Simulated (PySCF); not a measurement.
# C₄H₇F₃Si₂: what the fields show

```xyz
16

C    -1.6385    1.0866   -1.4001
C    -1.0152    0.4335   -0.4310
Si   -1.4405   -1.1617    0.5436
C     0.1243   -0.7469    1.6005
Si    0.6038    0.7452    0.5099
C     2.0697    0.2072   -0.6558
F     1.8543   -0.9926   -1.2355
F     3.2498    0.0986   -0.0083
F     2.2823    1.0765   -1.6658
H    -1.2526    1.9980   -1.8326
H    -2.5722    0.7346   -1.8138
H    -1.3528   -2.3974   -0.2308
H    -2.7024   -1.0993    1.2847
H    -0.1095   -0.4715    2.6250
H     0.8648   -1.5401    1.6572
H     1.0270    2.0384    1.0416
```

Geometry: GFN2-xTB.

Computed with PySCF, PBE0/pcSseg-1, SCF density, gas phase, non-relativistic.

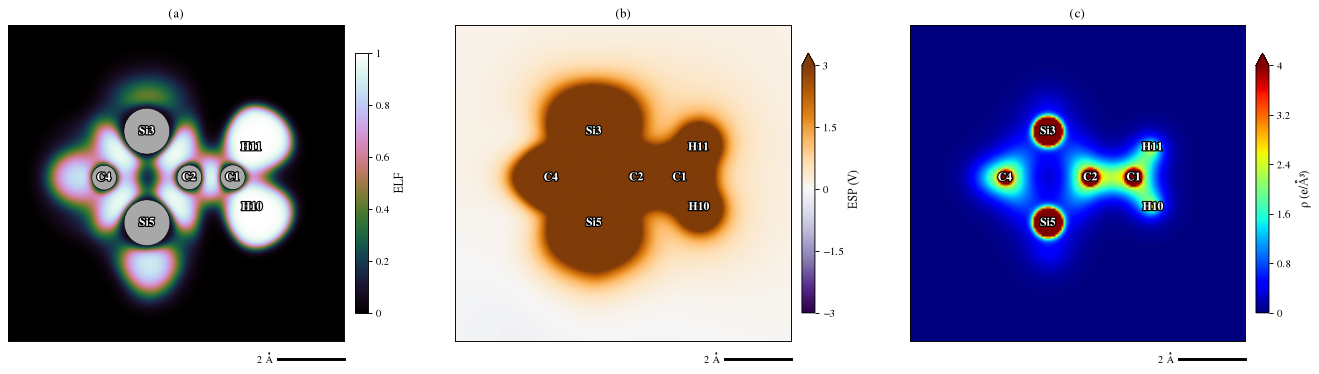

Figure 1. (a) ELF; (b) molecular electrostatic potential; (c) total electron density on the plane of atoms H10, C1 and H11. Grey discs cover the atomic cores in the ELF map.

Read the bonding off the picture.

Answer. The section cuts through C, Si and H sites. C–C (1.32 Å): ρ at the midpoint is about 2.3 e/Å³; the ELF peaks at about 0.90 between the atoms (a multiple bond). C–Si (1.90 Å): the density is about 0.9 e/Å³ at the midpoint; the ELF peaks at about 0.95 between the atoms; a shared electron pair. C–H (1.08 Å): ρ is about 2 e/Å³ halfway; the ELF climbs to about 1 towards the hydrogen, as it does in any bond to H: a covalent bond by its length. C–Si (1.93 Å): ρ at the midpoint is about 0.86 e/Å³; the ELF peaks at about 0.95 between the atoms: a covalent bond. The potential has no marked negative region in this plane.

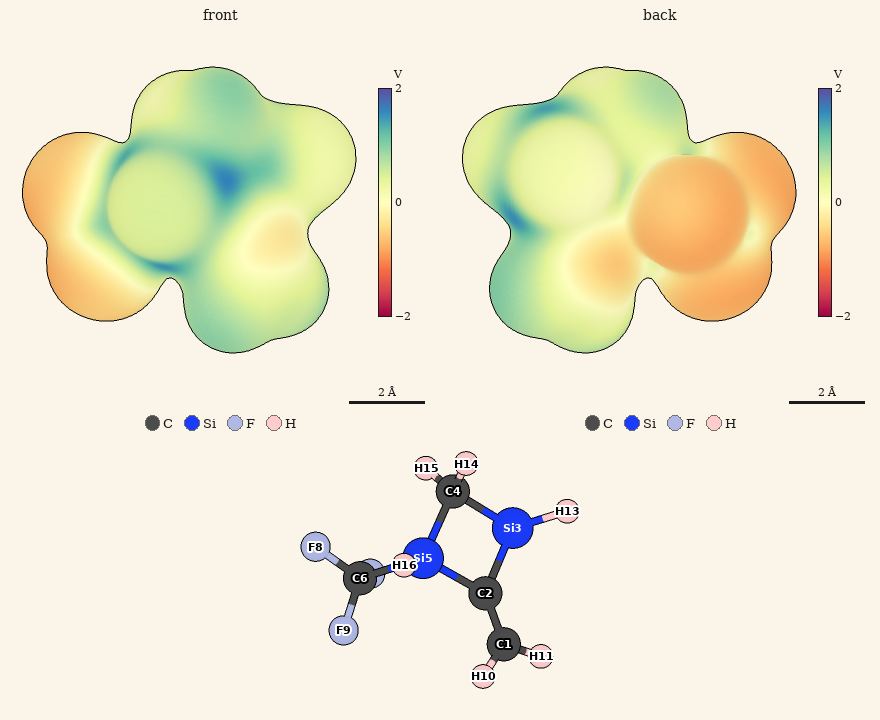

Figure 2. The molecular electrostatic potential painted on the density surface at 0.002 e/bohr³, seen from the front and from behind; the colour scale runs from red (negative) to blue (positive). The bare structure is drawn below in the same view.

Describe the electrostatic potential map.

Answer. The most negative region (about −0.8 V) lies over F7, F8 and F9, the most positive (about +1.5 V) over Si3 and Si5.

What dipole moment does the calculation give?

Answer. Its dipole moment is 2.90 D.

The PBE0/pcSseg-1 NMR shielding run behind this (16 atoms in its input) took 2.1 min of wall time on one thread of Intel Xeon at 2.5 GHz, with a peak memory of 0.91 GiB. The host was shared with other jobs, which can slow a run.
